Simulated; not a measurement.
## Electronic structure of C$_{3}$H$_{3}$F$_{3}$O (SMILES CC(=O)C(F)(F)F) in real space

Input

```
crystal:
  periodic: [false, false, false]
  atoms:
    - {symbol: C, position_ang: [0.146408, -1.960556, 1.821130]}
    - {symbol: C, position_ang: [-0.698857, -1.530623, 0.653336]}
    - {symbol: C, position_ang: [-1.739906, -0.423836, 0.974732]}
    - {symbol: F, position_ang: [-2.456770, -0.092571, -0.088758]}
    - {symbol: F, position_ang: [-1.111013, 0.674726, 1.431038]}
    - {symbol: F, position_ang: [-2.573182, -0.847847, 1.942447]}
    - {symbol: O, position_ang: [-0.625183, -1.967097, -0.463805]}
    - {symbol: H, position_ang: [0.690890, -1.092550, 2.226078]}
    - {symbol: H, position_ang: [-0.499703, -2.339111, 2.628980]}
    - {symbol: H, position_ang: [0.850237, -2.738091, 1.500155]}
basis:
  gaussian:
    orbitals: def2-SVPD
hamiltonian:
  xc: {name: PBE0}
output:
  forces: true
  orbitals: {seedname: orbitals}
```

Launched as:

```sh
dft run input.yaml --threads 2 --pin off --max-ram 4350MiB --events-out events.jsonl --progress --plain --runs-dir runs
```

Geometry: B3LYP-D3(BJ)/def2-SVP.

These are results of isolated molecule in a Gaussian basis; Kohn-Sham density functional theory, functional PBE0, not measurements.

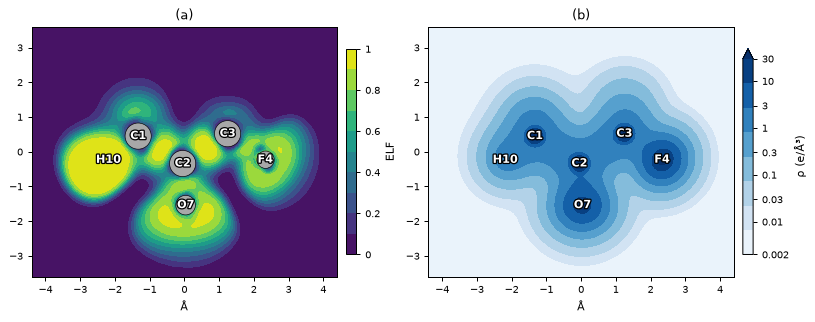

Figure 1. (a) electron localisation function; (b) total electron density on the plane of atoms C1, C2 and O7. Grey discs cover the atomic cores in the ELF map.

Read the bonding off the picture.

Answer.
- The plane passes through C, F, O and H nuclei.
- C–O (1.20 Å): the density is about 3.4 e/Å³ at the midpoint; the ELF peaks at about 0.85 between the atoms: a short, multiple covalent bond.
- C–F (1.32 Å): ρ is about 2.5 e/Å³ halfway; the ELF peaks at about 0.85 between the atoms, as expected for a polar covalent bond.
- C–C (1.50 Å): ρ at the midpoint is about 1.7 e/Å³; the ELF peaks at about 0.95 between the atoms (a covalent bond).
- C–H (1.10 Å): ρ at the midpoint is about 1.9 e/Å³; the ELF climbs to about 1 towards the hydrogen, as it does in any bond to H; an ordinary covalent bond to hydrogen.
- C–C (1.55 Å): ρ at the midpoint is about 1.7 e/Å³; the ELF peaks at about 1 between the atoms; a covalent bond.
- The ELF also peaks beside O7 and F4, away from the bonds: lone-pair regions.

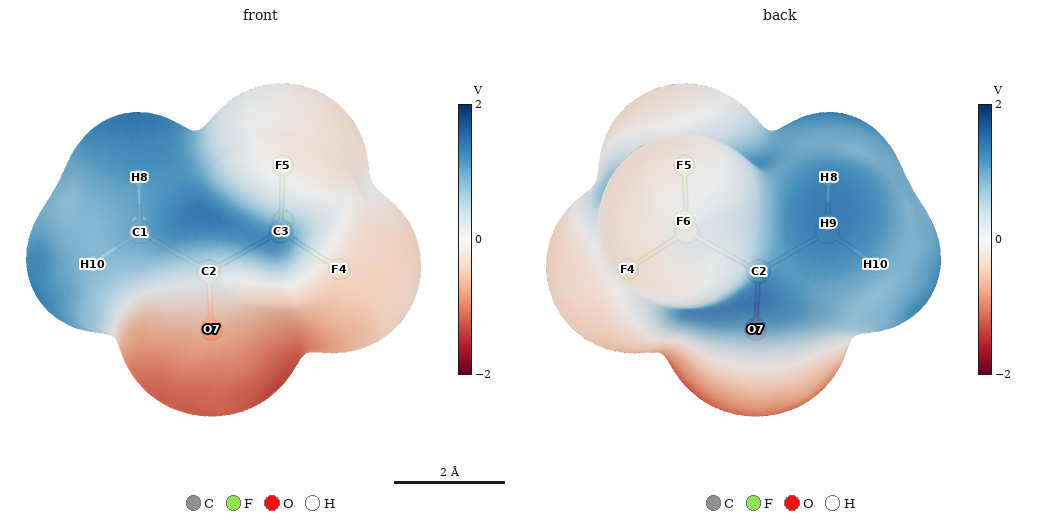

Figure 2. The molecular electrostatic potential painted on the density surface at 0.002 e/bohr³, seen from the front and from behind; red is negative and blue positive.

Where is the surface potential most negative and most positive?

Answer. The most negative region (about −1.3 V) lies over O7, the most positive (about +1.5 V) over the π face of C2. O7 is a likely acceptor of a hydrogen bond.

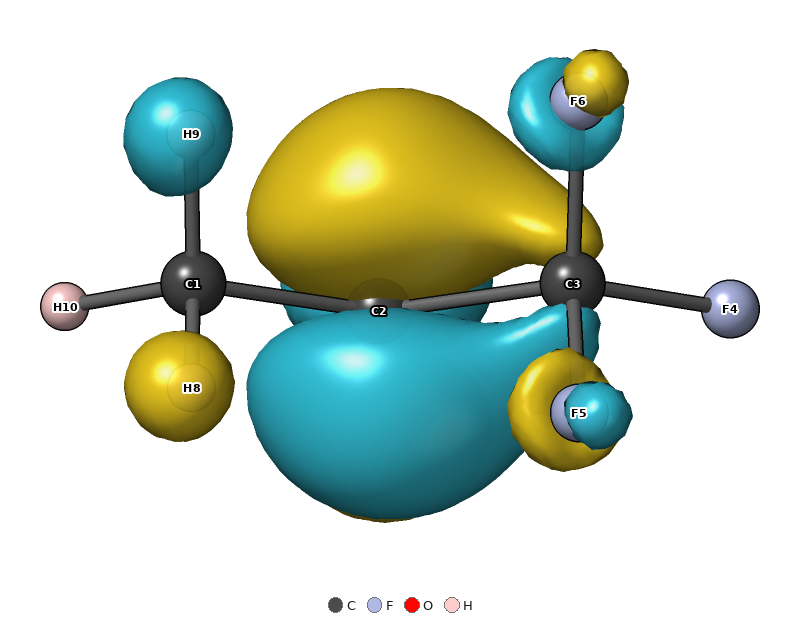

Figure 3. One frontier orbital at ±0.15 Å⁻³ᐟ² (yellow and cyan are the two phases), seen from one side.

Which orbital is it: HOMO or LUMO?

Answer. The LUMO, at −1.79 eV. Its weight (Hirshfeld) is mainly on C2 (about 40 %), O7 (about 35 %) and C3 (about 10 %); π-antibonding (π*) across C2–O7.

Cost: the run behind this (10 atoms in its input) took 5.1 s on 2 threads of Arm Neoverse V2. The host was shared, so the time is rough. The program was a development build.
